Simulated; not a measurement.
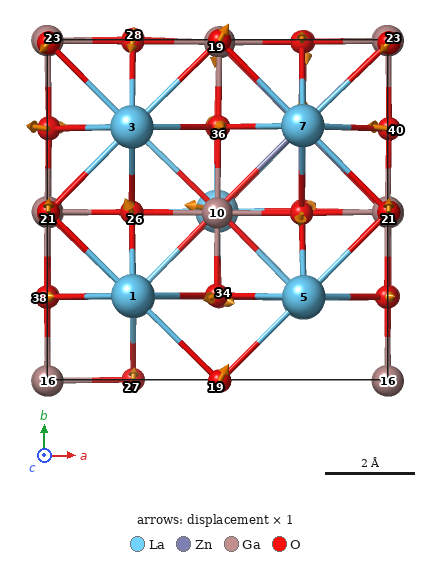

A relaxation of a defect cell of composition La₈ZnGa₇O₂₄. The starting structure is drawn; orange arrows show the displacements, at their true length.

A ball-and-stick model of the cell of the calculation (origin shifted), seen along the c axis.

These are results of an electronic-structure code, DFT, PBEsol, PAW, plane waves, not measurements. (plane-wave cutoff 420 eV; k-point mesh 1 × 1 × 1; mesh shifted by (0.25, 0.25, 0.25); collinear spin; atoms relaxed in a fixed cell; force threshold 0.03 eV/Å; at most 80 steps)

Question: What did the optimiser do to the structure, and how much energy did it gain?

Answer: After 17 geometry steps the energy has fallen by 11.377 eV per cell of the calculation. Largest force component: 8.7 eV/Å at the start, 0.015 eV/Å at the end. The largest move is that of an O atom, 0.84 Å roughly along [−2 0 1]. Largest moves by element: O 0.84 Å, Zn 0.71 Å, La 0.49 Å, Ga 0.17 Å. The cell doesn't change. Among the contacts that change: O–Zn 2.691 → 3.671 Å, La–O 2.801 → 3.693 Å, O–Zn 2.750 → 3.626 Å, La–O 4.309 → 3.462 Å. Near contacts open: La–O (2.80 → 3.69 Å). Bond angles that change, for instance: O–La–O 89.7° → 141.4°, La–O–Ga 176.6° → 127.4°, La–O–Ga 177.9° → 129.5°. Cost: 73 s on 8 threads of Intel(R) Xeon(R) 6975P-C, peak memory 1.5 GiB.

Limits of the set-up: the periodic images lie only 7.7 Å apart, so the values are limited by the cell's size.
